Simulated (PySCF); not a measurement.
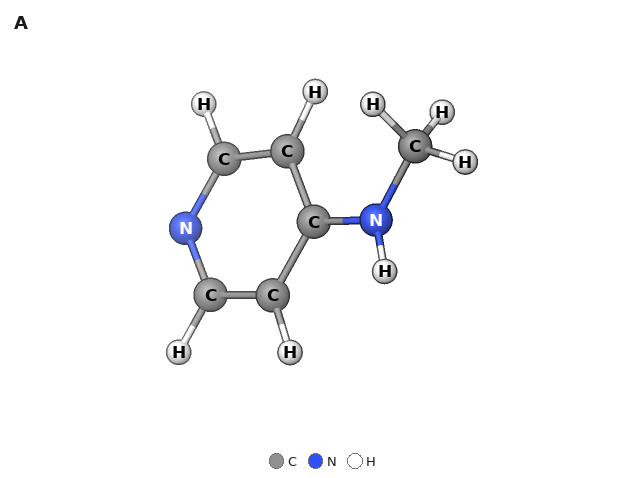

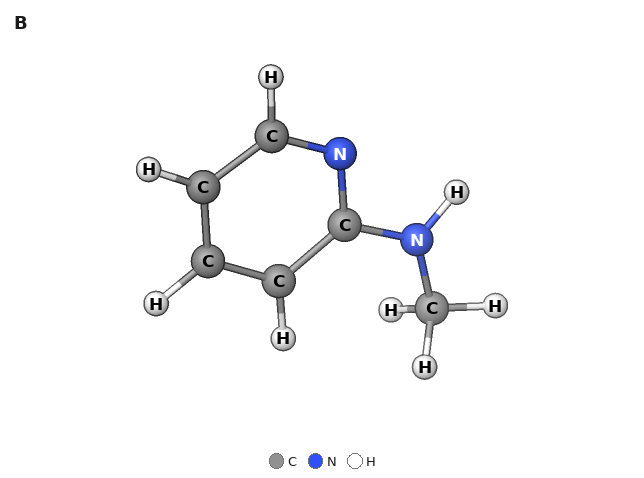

2 stationary structures of one formula. Geometries: PBE0-D3(BJ)/def2-SVP. Electronic energies: PBE0-D3(BJ)/def2-SVP (PySCF 2.14.0), without zero-point energy. No frequency run is at hand to confirm each as a minimum. Each is one conformer, not always the lowest.

### Are they conformers, stereoisomers or constitutional isomers?

They are constitutional isomers of C6H8N2: A `CNc1ccncc1`, B `CNc1ccccn1`.

### Which structure is the most stable?

B is lowest; A lies 4.2 kcal/mol above it.

Cost: of two timed runs behind this (PBE0-D3(BJ)/def2-SVP geometry optimisation; inputs of 16 atoms), the shorter took 47 s of wall time and the longer 68 s, on one thread (processor not recorded).
